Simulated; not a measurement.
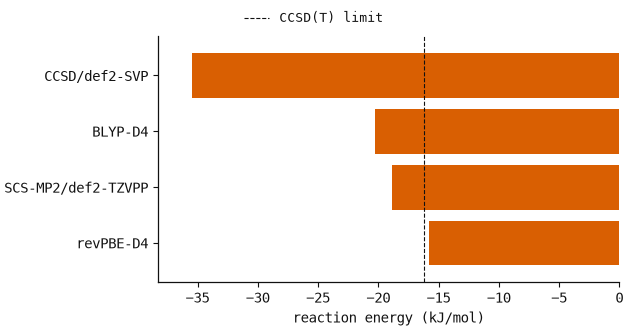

Electronic reaction energy of CH₄BrFGe ([CH3][GeH]([F])[Br]) + H₂ ([H][H]) → GeH₂BrF ([F][GeH2][Br]) + CH₄ (C) (SMILES in brackets) at several levels (functionals in def2-TZVPP unless a basis is named), isolated molecules at PBE0-D4 triple-zeta geometries, minima by their frequencies, no zero-point or thermal terms. The line is frozen-core CCSD(T) at the basis limit (MP2 extrapolated from triple and quadruple zeta, plus CCSD(T) less MP2 in a smaller set). The distance of CCSD/def2-SVP and SCS-MP2/def2-TZVPP to the limit includes basis error.

**What do zero-point energy and temperature add?**

Zero-point change 15.4 kJ/mol; at 298.15 K and 1 bar the CCSD(T) limit plus thermal terms gives an enthalpy of reaction of −4.7 and a free energy of −9.3 kJ/mol (harmonic PBE0-D4 modes, ideal gas).

**Give the values.**

```csv
level,kJ/mol,less CCSD(T) limit
CCSD/def2-SVP,−35.5,−19.2
BLYP-D4,−20.3,−4.1
SCS-MP2/def2-TZVPP,−18.8,−2.6
revPBE-D4,−15.8,0.5
CCSD(T) limit,−16.2,0.0
```

Note: no scalar relativity up to krypton; outer-core shells are correlated without core-valence functions, which makes the correlated values less sure.
